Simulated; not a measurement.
**The perfect Ir wire along [110], 4 atoms a period**

What gap, if any, does the Ir wire along [110], 4 atoms a period have, and how many channels would it open?

Main program and level: unnamed code; DFT PBE, plane waves, PAW; relaxation of a wire's period; PAW set soft_1, in the first sound run; inputs show where later runs differ.

## (1) The starting structure

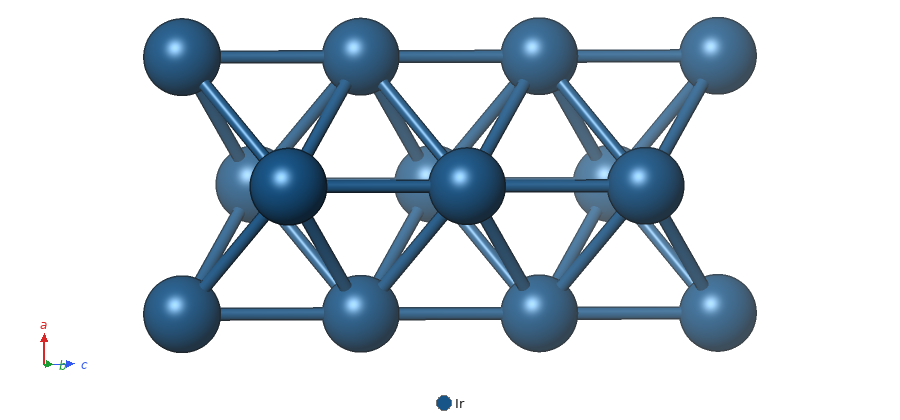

The cell as given, from the side, with the c axis across the page (iridium blue). 1×1×3 cells are drawn. Some periodic images of atoms are drawn too.

The cell holds 4 atoms: 4 Ir. Its edges and angles: a = 10.670 Å, b = 9.537 Å, c = 2.737 Å, α = 90.0°, β = 90.0°, γ = 90.0°. Vacuum lies along a and b. The structure's axis is c.

## (2) The relaxed wire

Band widths follow the bond lengths, so the wire is relaxed first. The atoms and the third cell vector are free; the box across stays fixed as vacuum. A Fermi-Dirac smearing is set since the result may be a metal. The pressure printed is a third of the stress's trace over the whole box, vacuum included; only the stress along the axis is relaxed.

Contents of input.yaml:

```yaml
crystal:
  lattice:
    - [10.67, 0.0, 0.0]
    - [0.0, 9.537, 0.0]
    - [0.0, 0.0, 2.7365032432]
  atoms:
    - { symbol: Ir, position: [0.318650422, 0.499973956, 0.0] }
    - { symbol: Ir, position: [0.681349578, 0.499973956, 0.0] }
    - { symbol: Ir, position: [0.5, 0.356506239, 0.5] }
    - { symbol: Ir, position: [0.5, 0.643441674, 0.5] }
kpoints:
  mp_grid: { grid: [1, 1, 30] }
scf:
  occupations: { method: fermi_dirac, width: 0.05 }
hamiltonian:
  xc: pbe
  pseudopotentials: { kind: paw, paw: { folder: soft_1 } }
relax:
  cell: { fix: [a, b, alpha, beta, gamma] }
  max_steps: 45
  f_tol: 0.03
```

Run with:

```sh
$ dft run input.yaml --threads 4 --pin off --max-ram 16384MiB --backend cpu --events-out ev --progress --plain --runs-dir out
```

Numbers of over 12 decimals in the logs are rounded to 6 here.

The program printed:

```text
Engine: dft, aarch64-unknown-linux-gnu
Pseudopotentials: kind: paw
Pseudopotential: Ir, paw, valence charge 17, recommended cutoff 420 eV (normal), soft_1/Ir.paw
Functional definition: PBE
  parameter kappa = 0.804
  parameter beta = 0.066725
  exchange = pbe_x(kappa = kappa, mu = beta*pi^2/3)
  correlation = pbe_c(beta = beta)
Crystal: 4 atoms, lattice volume = 278.466 Å³
Basis set: ecut = 420 eV, 5469 PW (Γ), exchange–correlation on 144×128×40 points (8 copies of the dense FFT grid, shifted against one another)
Bands: 41, of which v1, the nominal top of the filled ones, is band 34 counted from 1 (33 counted from 0)
Symmetry: 8 space group operations
Space group: Pmmm (ITA 47), of the structure as read, at distance tolerance 6.5e-5 Å
k-points: 16 of 30
Non-local potential: Ir, projectors of the file, l = 0: 3, l = 1: 2, l = 2: 2, l = 3: 1
PAW form: soft (Blöchl's): semilocal exchange-correlation on the pseudo side does not see the compensation charge
PAW one-centre angular grid: Ir, 590 points (default); XC on 64 Gauss nodes
Initial density: superposition of atomic densities (neutral atoms: chi_scale 0, normalization atom)
Initial wavefunctions: pseudopotential atomic-orbital guess
Functional: x = pbe(κ = 0.804, μ = 0.219515), c = pbe(β = 0.066725)
SCF iter   1: F=—  HF=-47739.622512 eV  |F-HF|=—  |Δ(HF+E_count)|=         —  Δρ=2.72e-2  dr2=5.19e0  ethr=3.10e-3  ⟨swp⟩=8.5  Hψ=2957  notcnv=0
preconditioner: auto → LDOS  [metal: Δε(μ)=0.014 eV  Ē_g=4.474 eV  σ=0.050 eV  W_gap=0.07  n_scr=36 (ndim 8)  ℏωp=13.4 eV  f_vac=0.612  D(μ)=14.74/eV (n_scr^D=152)  β→1.0]
SCF iter   2: F=—  HF=-47740.054494 eV  |F-HF|=—  |Δ(HF+E_count)|=   4.32e-1  Δρ=2.77e-2  dr2=7.51e0  ethr=3.10e-3  ⟨swp⟩=3.4  Hψ=1769  notcnv=0  defer=3
SCF iter   3: F=—  HF=-47738.626339 eV  |F-HF|=—  |Δ(HF+E_count)|=    1.43e0  Δρ=6.29e-3  dr2=2.09e-1  ethr=3.10e-3  ⟨swp⟩=3.4  Hψ=1379  notcnv=0  defer=3
SCF iter   4: F=—  HF=-47738.602679 eV  |F-HF|=—  |Δ(HF+E_count)|=   2.37e-2  Δρ=1.91e-3  dr2=1.20e-2  ethr=3.07e-4  ⟨swp⟩=2.2  Hψ=1142  notcnv=0  defer=3
SCF iter   5: F=—  HF=-47738.602078 eV  |F-HF|=—  |Δ(HF+E_count)|=   6.01e-4  Δρ=9.57e-4  dr2=2.67e-3  ethr=1.77e-5  ⟨swp⟩=2.0  Hψ=1030  notcnv=0  defer=3
SCF iter   6: F=—  HF=-47738.602009 eV  |F-HF|=—  |Δ(HF+E_count)|=   6.93e-5  Δρ=3.53e-4  dr2=4.94e-4  ethr=3.92e-6  ⟨swp⟩=2.2  Hψ=950  notcnv=0  defer=3
SCF iter   7: F=—  HF=-47738.601963 eV  |F-HF|=—  |Δ(HF+E_count)|=   4.62e-5  Δρ=9.05e-5  dr2=4.54e-5  ethr=7.27e-7  ⟨swp⟩=2.4  Hψ=979  notcnv=0  defer=3
SCF iter   8: F=—  HF=-47738.602048 eV  |F-HF|=—  |Δ(HF+E_count)|=   8.51e-5  Δρ=3.63e-5  dr2=3.62e-6  ethr=6.68e-8  ⟨swp⟩=2.1  Hψ=927  notcnv=0  defer=3
SCF iter   9: F=—  HF=-47738.602051 eV  |F-HF|=—  |Δ(HF+E_count)|=   2.70e-6  Δρ=1.04e-5  dr2=3.20e-7  ethr=5.32e-9  ⟨swp⟩=2.1  Hψ=968  notcnv=0  defer=3
SCF iter  10: F=-47738.602051 eV  HF=-47738.602051 eV  |F-HF|=6.26e-9  |Δ(HF+E_count)|=   2.71e-7  Δρ=2.51e-6  dr2=1.29e-8  ethr=1.47e-10  ⟨swp⟩=5.0  Hψ=2426  notcnv=0
SCF 1 converged in 10 iterations: F = -47738.602051 eV  dr2 = 1.29e-8
  greatest PAW one-centre occupation: 1.000 electrons in one spin orbital (limit 2), on the Ir atom at site 3 (counted from 0), in its partial waves of l = 0
relax step   1: F+E_penalty+E_count = -47738.60205079 eV  Δ(F+E_penalty+E_count) = +0.000e0 eV  max|allowed force component| = 2.965e0 eV/Å  Δτ_max = 0.0000 Å  P = -6.506 GPa  Ω = 278.466 Å³  fix = [a, b, alpha, beta, gamma]  reactions: a -5.383, b -4.552 GPa  (10 SCF iters, dr2 threshold 1.00e-7 eV, accepted)
Crystal: 4 atoms, lattice volume = 268.001 Å³
Basis set: ecut = 420 eV, 5285 PW (Γ), exchange–correlation on 144×128×40 points (8 copies of the dense FFT grid, shifted against one another)
Initial density: handed on by an earlier stage of this run
Initial wavefunctions: those handed on with the density
iter 1 solved again at ethr=6.58e-4 eV; its pass at ethr=3.10e-3 eV (dr2=4.47e-1 eV) is discarded
SCF iter   1: F=—  HF=-47739.149663 eV  |F-HF|=—  |Δ(HF+E_count)|=         —  Δρ=1.76e-2  dr2=4.61e-1  ethr=6.58e-4  ⟨swp⟩=1.5  Hψ=3481  notcnv=0
preconditioner: auto → LDOS  [metal: Δε(μ)=0.006 eV  Ē_g=5.580 eV  σ=0.050 eV  W_gap=0.03  n_scr=36 (ndim 8)  ℏωp=13.6 eV  f_vac=0.654  D(μ)=4.04/eV (n_scr^D=20)  β→1.0]
SCF iter   2: F=—  HF=-47739.291034 eV  |F-HF|=—  |Δ(HF+E_count)|=   1.41e-1  Δρ=1.02e-2  dr2=1.00e0  ethr=6.58e-4  ⟨swp⟩=3.4  Hψ=1614  notcnv=0
SCF iter   3: F=—  HF=-47739.061829 eV  |F-HF|=—  |Δ(HF+E_count)|=   2.29e-1  Δρ=2.38e-3  dr2=1.24e-2  ethr=6.58e-4  ⟨swp⟩=3.2  Hψ=1665  notcnv=0  defer=3
SCF iter   4: F=—  HF=-47739.062139 eV  |F-HF|=—  |Δ(HF+E_count)|=   3.10e-4  Δρ=6.45e-4  dr2=2.34e-3  ethr=1.82e-5  ⟨swp⟩=2.1  Hψ=1152  notcnv=0  defer=3
SCF iter   5: F=—  HF=-47739.061922 eV  |F-HF|=—  |Δ(HF+E_count)|=   2.17e-4  Δρ=1.82e-4  dr2=2.81e-4  ethr=3.44e-6  ⟨swp⟩=2.0  Hψ=939  notcnv=0  defer=3
SCF iter   6: F=—  HF=-47739.062011 eV  |F-HF|=—  |Δ(HF+E_count)|=   8.89e-5  Δρ=7.33e-5  dr2=2.41e-5  ethr=4.13e-7  ⟨swp⟩=2.0  Hψ=924  notcnv=0  defer=3
SCF iter   7: F=—  HF=-47739.062011 eV  |F-HF|=—  |Δ(HF+E_count)|=   7.30e-7  Δρ=2.52e-5  dr2=2.83e-6  ethr=3.54e-8  ⟨swp⟩=2.2  Hψ=1032  notcnv=0  defer=3
SCF iter   8: F=-47739.062012 eV  HF=-47739.062012 eV  |F-HF|=2.28e-8  |Δ(HF+E_count)|=   2.05e-7  Δρ=7.47e-6  dr2=1.72e-7  ethr=5.88e-10  ⟨swp⟩=6.0  Hψ=2860  notcnv=0
SCF 2 converged in 8 iterations: F = -47739.062012 eV  dr2 = 1.72e-7
relax step   2: F+E_penalty+E_count = -47739.06201167 eV  Δ(F+E_penalty+E_count) = -4.600e-1 eV  max|allowed force component| = 4.434e0 eV/Å  Δτ_max = 0.1951 Å  P = +4.959 GPa  Ω = 268.001 Å³  energy of the carried Pulay correction = +1.012e-3 eV  fix = [a, b, alpha, beta, gamma]  reactions: a +6.588, b +6.332 GPa  (8 SCF iters, dr2 threshold 4.00e-7 eV, accepted)
Crystal: 4 atoms, lattice volume = 261.575 Å³
Basis set: ecut = 420 eV, 5137 PW (Γ), exchange–correlation on 144×128×40 points (8 copies of the dense FFT grid, shifted against one another)
iter 1 solved again at ethr=3.54e-4 eV; its pass at ethr=3.10e-3 eV (dr2=2.41e-1 eV) is discarded
SCF iter   1: F=—  HF=-47739.646388 eV  |F-HF|=—  |Δ(HF+E_count)|=         —  Δρ=1.36e-2  dr2=2.42e-1  ethr=3.54e-4  ⟨swp⟩=1.4  Hψ=3525  notcnv=0
preconditioner: auto → LDOS  [metal: Δε(μ)=0.009 eV  Ē_g=4.882 eV  σ=0.050 eV  W_gap=0.05  n_scr=36 (ndim 8)  ℏωp=13.8 eV  f_vac=0.626  D(μ)=9.07/eV (n_scr^D=52)  β→1.0]
SCF iter   2: F=—  HF=-47739.686455 eV  |F-HF|=—  |Δ(HF+E_count)|=   4.01e-2  Δρ=6.96e-3  dr2=3.79e-1  ethr=3.54e-4  ⟨swp⟩=3.4  Hψ=1597  notcnv=0
SCF iter   3: F=—  HF=-47739.607886 eV  |F-HF|=—  |Δ(HF+E_count)|=   7.86e-2  Δρ=2.24e-3  dr2=1.95e-2  ethr=3.54e-4  ⟨swp⟩=3.0  Hψ=1258  notcnv=0  defer=4
SCF iter   4: F=—  HF=-47739.604467 eV  |F-HF|=—  |Δ(HF+E_count)|=   3.42e-3  Δρ=7.85e-4  dr2=3.39e-3  ethr=2.87e-5  ⟨swp⟩=3.1  Hψ=1286  notcnv=0  defer=4
SCF iter   5: F=—  HF=-47739.604275 eV  |F-HF|=—  |Δ(HF+E_count)|=   1.92e-4  Δρ=2.95e-4  dr2=6.81e-4  ethr=4.99e-6  ⟨swp⟩=2.0  Hψ=848  notcnv=0  defer=4
SCF iter   6: F=—  HF=-47739.604295 eV  |F-HF|=—  |Δ(HF+E_count)|=   2.02e-5  Δρ=7.31e-5  dr2=2.07e-5  ethr=1.00e-6  ⟨swp⟩=2.2  Hψ=859  notcnv=0  defer=4
SCF iter   7: F=—  HF=-47739.604376 eV  |F-HF|=—  |Δ(HF+E_count)|=   8.03e-5  Δρ=1.83e-5  dr2=1.24e-6  ethr=3.04e-8  ⟨swp⟩=2.1  Hψ=934  notcnv=0  defer=4
SCF iter   8: F=-47739.604376 eV  HF=-47739.604376 eV  |F-HF|=2.40e-8  |Δ(HF+E_count)|=   2.95e-7  Δρ=4.67e-6  dr2=4.00e-8  ethr=5.88e-10  ⟨swp⟩=5.6  Hψ=2617  notcnv=0
SCF 3 converged in 8 iterations: F = -47739.604376 eV  dr2 = 4.00e-8
relax step   3: F+E_penalty+E_count = -47739.60437606 eV  Δ(F+E_penalty+E_count) = -5.424e-1 eV  max|allowed force component| = 1.269e0 eV/Å  Δτ_max = 0.1393 Å  P = -1.211 GPa  Ω = 261.575 Å³  energy of the carried Pulay correction = +1.667e-3 eV  fix = [a, b, alpha, beta, gamma]  reactions: a -1.331, b -1.903 GPa  (8 SCF iters, dr2 threshold 4.00e-7 eV, accepted)
Crystal: 4 atoms, lattice volume = 261.810 Å³
iter 1 solved again at ethr=8.51e-5 eV; its pass at ethr=3.10e-3 eV (dr2=5.79e-2 eV) is discarded
SCF iter   1: F=—  HF=-47739.684222 eV  |F-HF|=—  |Δ(HF+E_count)|=         —  Δρ=4.13e-3  dr2=5.61e-2  ethr=8.51e-5  ⟨swp⟩=2.0  Hψ=2917  notcnv=0
preconditioner: auto → LDOS  [metal: Δε(μ)=0.041 eV  Ē_g=5.044 eV  σ=0.050 eV  W_gap=0.19  n_scr=36 (ndim 8)  ℏωp=13.8 eV  f_vac=0.632  D(μ)=4.74/eV (n_scr^D=26)  β→1.0]
SCF iter   2: F=—  HF=-47739.683354 eV  |F-HF|=—  |Δ(HF+E_count)|=   8.68e-4  Δρ=1.93e-3  dr2=2.51e-2  ethr=8.25e-5  ⟨swp⟩=2.2  Hψ=1059  notcnv=0
SCF iter   3: F=—  HF=-47739.678840 eV  |F-HF|=—  |Δ(HF+E_count)|=   4.51e-3  Δρ=9.03e-4  dr2=5.16e-3  ethr=3.70e-5  ⟨swp⟩=2.2  Hψ=1159  notcnv=0
SCF iter   4: F=—  HF=-47739.677759 eV  |F-HF|=—  |Δ(HF+E_count)|=   1.08e-3  Δρ=2.51e-4  dr2=2.67e-4  ethr=7.59e-6  ⟨swp⟩=2.1  Hψ=1095  notcnv=0
SCF iter   5: F=—  HF=-47739.677810 eV  |F-HF|=—  |Δ(HF+E_count)|=   5.07e-5  Δρ=5.10e-5  dr2=1.19e-5  ethr=3.93e-7  ⟨swp⟩=2.0  Hψ=970  notcnv=0
SCF iter   6: F=-47739.677810 eV  HF=-47739.677810 eV  |F-HF|=1.44e-7  |Δ(HF+E_count)|=   4.26e-7  Δρ=8.50e-6  dr2=3.77e-7  ethr=5.88e-10  ⟨swp⟩=4.9  Hψ=3482  notcnv=0
SCF 4 converged in 6 iterations: F = -47739.677810 eV  dr2 = 3.77e-7
relax step   4: F+E_penalty+E_count = -47739.67780983 eV  Δ(F+E_penalty+E_count) = -7.343e-2 eV  max|allowed force component| = 4.071e-1 eV/Å  Δτ_max = 0.0400 Å  P = -0.193 GPa  Ω = 261.810 Å³  energy of the carried Pulay correction = +1.642e-3 eV  fix = [a, b, alpha, beta, gamma]  reactions: a -0.288, b -0.513 GPa  (6 SCF iters, dr2 threshold 4.00e-7 eV, accepted)
Crystal: 4 atoms, lattice volume = 262.993 Å³
Basis set: ecut = 420 eV, 5173 PW (Γ), exchange–correlation on 144×128×40 points (8 copies of the dense FFT grid, shifted against one another)
iter 1 solved again at ethr=5.72e-6 eV; its pass at ethr=3.10e-3 eV (dr2=3.89e-3 eV) is discarded
SCF iter   1: F=—  HF=-47739.685221 eV  |F-HF|=—  |Δ(HF+E_count)|=         —  Δρ=1.33e-3  dr2=3.79e-3  ethr=5.72e-6  ⟨swp⟩=3.0  Hψ=3180  notcnv=0
preconditioner: auto → LDOS  [metal: Δε(μ)=0.044 eV  Ē_g=5.057 eV  σ=0.050 eV  W_gap=0.22  n_scr=36 (ndim 8)  ℏωp=13.7 eV  f_vac=0.633  D(μ)=5.06/eV (n_scr^D=26)  β→1.0]
SCF iter   2: F=—  HF=-47739.685362 eV  |F-HF|=—  |Δ(HF+E_count)|=   1.41e-4  Δρ=5.67e-4  dr2=3.18e-3  ethr=5.57e-6  ⟨swp⟩=2.0  Hψ=1113  notcnv=0
SCF iter   3: F=—  HF=-47739.684799 eV  |F-HF|=—  |Δ(HF+E_count)|=   5.64e-4  Δρ=2.83e-4  dr2=4.90e-4  ethr=4.68e-6  ⟨swp⟩=2.0  Hψ=1074  notcnv=0
SCF iter   4: F=—  HF=-47739.684689 eV  |F-HF|=—  |Δ(HF+E_count)|=   1.10e-4  Δρ=6.44e-5  dr2=1.95e-5  ethr=7.20e-7  ⟨swp⟩=3.1  Hψ=1028  notcnv=0
SCF iter   5: F=—  HF=-47739.684784 eV  |F-HF|=—  |Δ(HF+E_count)|=   9.48e-5  Δρ=1.47e-5  dr2=1.06e-6  ethr=2.87e-8  ⟨swp⟩=2.2  Hψ=1076  notcnv=0
SCF iter   6: F=-47739.684783 eV  HF=-47739.684784 eV  |F-HF|=2.96e-8  |Δ(HF+E_count)|=   1.53e-7  Δρ=3.75e-6  dr2=6.89e-8  ethr=5.88e-10  ⟨swp⟩=5.8  Hψ=2663  notcnv=0
SCF 5 converged in 6 iterations: F = -47739.684783 eV  dr2 = 6.89e-8
relax step   5: F+E_penalty+E_count = -47739.68478350 eV  Δ(F+E_penalty+E_count) = -6.974e-3 eV  max|allowed force component| = 2.151e-2 eV/Å  Δτ_max = 0.0142 Å  P = -0.045 GPa  Ω = 262.993 Å³  energy of the carried Pulay correction = +1.520e-3 eV  fix = [a, b, alpha, beta, gamma]  reactions: a -0.022, b +0.081 GPa  (6 SCF iters, dr2 threshold 4.00e-7 eV, accepted)
Crystal: 4 atoms, lattice volume = 262.664 Å³
Basis set: ecut = 420 eV, 5161 PW (Γ), exchange–correlation on 144×128×40 points (8 copies of the dense FFT grid, shifted against one another)
iter 1 solved again at ethr=2.94e-8 eV; its pass at ethr=3.10e-3 eV (dr2=2.00e-5 eV) is discarded
SCF iter   1: F=—  HF=-47739.685003 eV  |F-HF|=—  |Δ(HF+E_count)|=         —  Δρ=1.18e-4  dr2=2.47e-5  ethr=2.94e-8  ⟨swp⟩=4.1  Hψ=3573  notcnv=0
preconditioner: auto → LDOS  [metal: Δε(μ)=0.038 eV  Ē_g=5.067 eV  σ=0.050 eV  W_gap=0.19  n_scr=36 (ndim 8)  ℏωp=13.7 eV  f_vac=0.633  D(μ)=5.12/eV (n_scr^D=26)  β→1.0]
SCF iter   2: F=—  HF=-47739.684980 eV  |F-HF|=—  |Δ(HF+E_count)|=   2.35e-5  Δρ=4.87e-5  dr2=7.33e-6  ethr=2.94e-8  ⟨swp⟩=3.0  Hψ=1398  notcnv=0
SCF iter   3: F=—  HF=-47739.684979 eV  |F-HF|=—  |Δ(HF+E_count)|=   1.26e-6  Δρ=1.92e-5  dr2=2.93e-6  ethr=1.08e-8  ⟨swp⟩=2.6  Hψ=1324  notcnv=0
SCF iter   4: F=—  HF=-47739.684978 eV  |F-HF|=—  |Δ(HF+E_count)|=   6.43e-7  Δρ=6.72e-6  dr2=1.05e-7  ethr=4.31e-9  ⟨swp⟩=2.0  Hψ=944  notcnv=0
SCF iter   5: F=-47739.684978 eV  HF=-47739.684978 eV  |F-HF|=4.60e-9  |Δ(HF+E_count)|=   3.41e-8  Δρ=1.67e-6  dr2=9.55e-9  ethr=1.39e-10  ⟨swp⟩=5.0  Hψ=2549  notcnv=0
SCF 6 converged in 5 iterations: F = -47739.684978 eV  dr2 = 9.55e-9
relax step   6: F+E_penalty+E_count = -47739.68497793 eV  Δ(F+E_penalty+E_count) = -1.944e-4 eV  max|allowed force component| = 1.780e-2 eV/Å  Δτ_max = 0.0008 Å  P = +0.069 GPa  Ω = 262.664 Å³  energy of the carried Pulay correction = +1.554e-3 eV  fix = [a, b, alpha, beta, gamma]  reactions: a +0.065, b +0.107 GPa  (5 SCF iters, dr2 threshold 9.43e-8 eV, accepted)
Basis set: ecut = 420 eV, 5161 PW (Γ), exchange–correlation on 144×128×36 points (8 copies of the dense FFT grid, shifted against one another)
Initial wavefunctions: pseudopotential atomic-orbital guess (no wavefunctions were taken with the density)
iter 1 solved again at ethr=9.69e-7 eV; its pass at ethr=3.10e-3 eV (dr2=6.59e-4 eV) is discarded
SCF iter   1: F=—  HF=-47739.682608 eV  |F-HF|=—  |Δ(HF+E_count)|=         —  Δρ=1.03e-4  dr2=4.59e-6  ethr=9.69e-7  ⟨swp⟩=4.1  Hψ=5024  notcnv=0
preconditioner: auto → LDOS  [metal: Δε(μ)=0.039 eV  Ē_g=5.067 eV  σ=0.050 eV  W_gap=0.19  n_scr=36 (ndim 8)  ℏωp=13.7 eV  f_vac=0.633  D(μ)=5.12/eV (n_scr^D=26)  β→1.0]
SCF iter   2: F=—  HF=-47739.682874 eV  |F-HF|=—  |Δ(HF+E_count)|=   2.66e-4  Δρ=2.30e-5  dr2=7.52e-7  ethr=6.76e-9  ⟨swp⟩=3.0  Hψ=1324  notcnv=0
SCF iter   3: F=—  HF=-47739.682873 eV  |F-HF|=—  |Δ(HF+E_count)|=   2.44e-7  Δρ=7.67e-6  dr2=1.29e-7  ethr=1.11e-9  ⟨swp⟩=2.9  Hψ=1413  notcnv=0
SCF iter   4: F=—  HF=-47739.682873 eV  |F-HF|=—  |Δ(HF+E_count)|=   3.76e-8  Δρ=1.38e-6  dr2=5.13e-9  ethr=1.90e-10  ⟨swp⟩=3.0  Hψ=1288  notcnv=0
SCF iter   5: F=—  HF=-47739.682873 eV  |F-HF|=—  |Δ(HF+E_count)|=  4.15e-10  Δρ=5.28e-7  dr2=2.08e-9  ethr=7.54e-12  ⟨swp⟩=2.6  Hψ=1351  notcnv=0
SCF iter   6: F=—  HF=-47739.682873 eV  |F-HF|=—  |Δ(HF+E_count)|=  4.51e-10  Δρ=1.32e-7  dr2=4.26e-11  ethr=3.06e-12  ⟨swp⟩=2.1  Hψ=948  notcnv=0
SCF iter   7: F=-47739.682873 eV  HF=-47739.682873 eV  |F-HF|=2.18e-11  |Δ(HF+E_count)|=  4.37e-11  Δρ=3.44e-8  dr2=4.38e-12  ethr=1.00e-12  ⟨swp⟩=5.1  Hψ=2516  notcnv=0
SCF 7 converged in 7 iterations: F = -47739.682873 eV  dr2 = 4.38e-12
relax step   7: F+E_penalty+E_count = -47739.68287331 eV  Δ(F+E_penalty+E_count) = +2.105e-3 eV  max|allowed force component| = 1.838e-2 eV/Å  Δτ_max = 0.0000 Å  P = +0.074 GPa  Ω = 262.664 Å³  fix = [a, b, alpha, beta, gamma]  reactions: a +0.071, b +0.109 GPa  stress off target by 4.11e-2 GPa on what of the cell is left free  SCF on the basis re-selected at this cell (its energy is not comparable with the rows above)  (7 SCF iters)
basis re-selected at this cell: Δ(F+E_penalty+E_count) = +2.105e-3 eV, ΔP = +0.005 GPa vs the last step (what re-selecting the basis moved, of the pressure what is left beyond the Pulay correction that the steps carried, after the strain that the cell walked since its last selection, with what the two solves' SCF thresholds leave and, on support functions, any second-order correction that the steps lacked; it is no measure of the basis error at this ecutwfc). The dense FFT grid was sized anew with the basis: this SCF ran on 72×64×18 points, the steps before it on 72×64×20, so part of this shift can come from that change (see relax.cell in the input reference). [rest of the remark cut]
SCF converged after 7 iterations
Free energy (F): -47739.682873 eV
Harris-Foulkes:  -47739.682873 eV  (|F-HF|=2.18e-11)
Internal energy: -47739.637952 eV  (E = F + TS)
E sigma→0 (E₀):  -47739.660413 eV
Entropy (-TS):   -0.044921 eV (-11.230 meV/atom)
Fermi energy:    1.586024 eV
--- Per-component energies (eV) ---
  E_band       = -1934.948100
  E_kinetic    = 2154.956302
  E_local      = -29081.507095  (includes V_loc(G=0)·N_el)
  E_nonlocal   = 764.728304
  E_hartree    = 13183.536316
  E_xc         = -912.638613
  E_vxc        = -1014.961522  (∫ρ·V_xc dr)
  E_paw        = -37062.514783  (= ΣΔE_a)
  E_vpaw       = -1125.238276  (= ΣTr[D̂ρ^β])
  E_aug_tail   = 0.001445  (compensation charges beyond the density's cutoff)
  E_ewald      = 3213.800172
  E_smearing   = -0.044921  (= −TS)
  E_closure    = -0.000000  (closes the sum)
  Σ components = -47739.682873   (vs F -47739.682873, Δ=0.00e0)
--- Forces (eV/Å), atoms counted from 1 ---
  atom   1  Ir    -0.01837829     0.00000000     0.00000000
  atom   2  Ir     0.01837829     0.00000000     0.00000000
  atom   3  Ir     0.00000000     0.00403890     0.00000000
  atom   4  Ir     0.00000000    -0.00403890     0.00000000
  max |Σ_I F_I| component: 0.00e0 eV/Å
--- Stress (GPa, compression-positive) ---
        0.070520       0.000000       0.000000
        0.000000       0.109091       0.000000
        0.000000       0.000000       0.041071
  P = ⅓ Tr σ = 0.0736 GPa (0.736 kbar)
--- Relaxed structure (6 steps of the walk, 6 accepted, 1 SCFs on fresh bases) ---
  F+E_penalty+E_count = -47739.68287331 eV   max|allowed force component| = 1.838e-2 eV/Å   (the final SCF, on the basis selected at the relaxed cell)
  cell:  # Å, volume = 262.6637 Å³
    - [10.67, 0.0, 0.0]
    - [0.0, 9.537, 0.0]
    - [0.0, 0.0, 2.581213]
  atoms:
    - { symbol: Ir, position: [0.322860, 0.49997395625, 0.0] }
    - { symbol: Ir, position: [0.677140, 0.49997395625, 0.0] }
    - { symbol: Ir, position: [0.5, 0.369480, 0.5] }
    - { symbol: Ir, position: [0.5, 0.630468, 0.5] }
```

Run time: 18 s. Hardware: 4 threads of Arm Neoverse V1, shared host; peak memory 0.64 GiB; 66 s of CPU time.

[end of part 1 of 2]

[Logs are printed without paths, hosts, clocks, repeated set-up lines and the standing remarks that a program may print on its own settings, such as how far it seeks lower states.]

[Hosts, paths, dates, database ids (printed as entryN), source tags and the programs' standing remarks are cut or masked in the printed files.]
